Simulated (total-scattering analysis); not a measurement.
# Fcc Cu on heating

500 atoms of fcc Cu were heated step by step at zero pressure. The method: classical molecular dynamics, EAM Cu potential (Mishin et al., Phys. Rev. B 63, 224106 (2001)). Each point is an average over 5.2 ps; the energy holds the mean potential energy and 3/2 kT of motion.

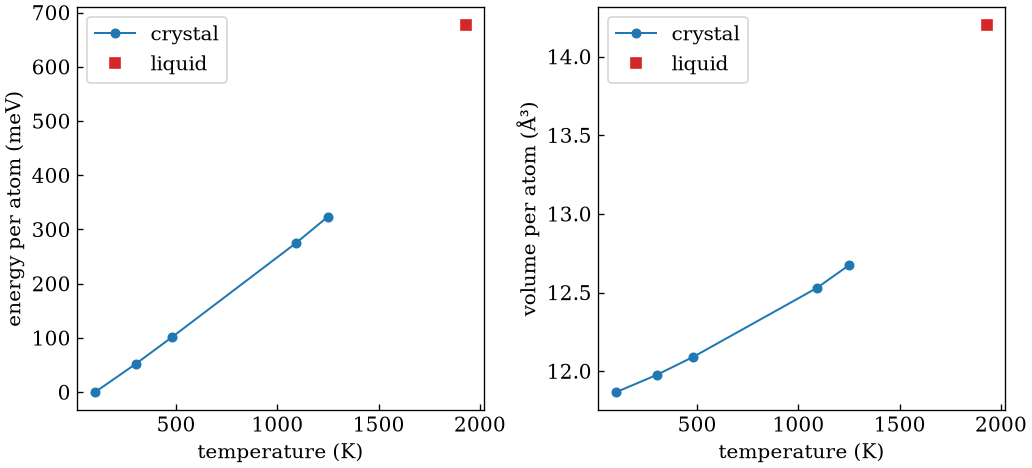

In the crystal the energy rises in a nearly straight line. Up to 480 K its slope is 3.10 k per atom (k is Boltzmann's constant). Classical mechanics gives 3 k for atoms on harmonic springs, half in motion and half in the springs: the rule of Dulong and Petit. Quantum effects, which this run leaves out, would lower it at low temperature. The volume per atom grows with it. A straight line up to 480 K means a linear expansion coefficient of 16 × 10⁻⁶ per K (a third of the relative slope of the volume). That is this potential's value, not a measured one. The crystal still holds at 1250 K, and the run at 1930 K is liquid. A periodic crystal has no surface where melting could begin and overheats, so these runs only say that the potential's melting point lies below 1930 K. Against the crystal's line, carried on to 1930 K, the liquid lies about 142 meV per atom higher and takes 7 % more room.

Unless a measurement is named, the values are calculated.

Measured cost: 18 s on 1 thread of Intel Xeon 6975P-C (Granite Rapids), shared host (LAMMPS, dynamics of 29015 steps in all, Cu, 500 atoms).
